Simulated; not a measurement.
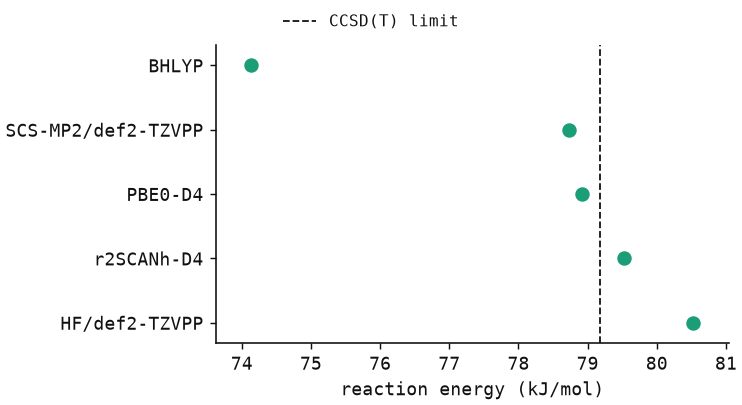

Electronic reaction energy of HfIClF₂ ([F][Hf]([F])([Cl])[I]) + NH₃ (N) → HfNH₂ClF₂ ([NH2][Hf]([F])([F])[Cl]) + HI (I) (SMILES in brackets) at several levels (functionals in def2-TZVPP unless a basis is named), isolated molecules at PBE0-D4 triple-zeta geometries, minima by their frequencies, no zero-point or thermal terms. The line is frozen-core CCSD(T) at the basis limit (MP2 extrapolated from triple and quadruple zeta, plus CCSD(T) less MP2 in a smaller set). No dispersion term is added to BHLYP. The distance of SCS-MP2/def2-TZVPP to the limit includes basis error. Core potentials past Kr.

> Which level comes closest to the line (CCSD(T) limit), and which misses most?

Closest PBE0-D4 (78.9 kJ/mol), against 79.2 kJ/mol; farthest BHLYP (74.1 kJ/mol).

> Give the values.

| level | kJ/mol | less CCSD(T) limit |
| --- | --- | --- |
| BHLYP | 74.1 | −5.0 |
| SCS-MP2/def2-TZVPP | 78.7 | −0.4 |
| PBE0-D4 | 78.9 | −0.3 |
| r2SCANh-D4 | 79.5 | 0.3 |
| HF/def2-TZVPP | 80.5 | 1.4 |
| CCSD(T) limit | 79.2 | 0.0 |

Known limits of this run: outer-core shells are correlated without core-valence functions, which makes the correlated values less sure; spin-orbit coupling is left out, and with I and Hf it can shift these values.
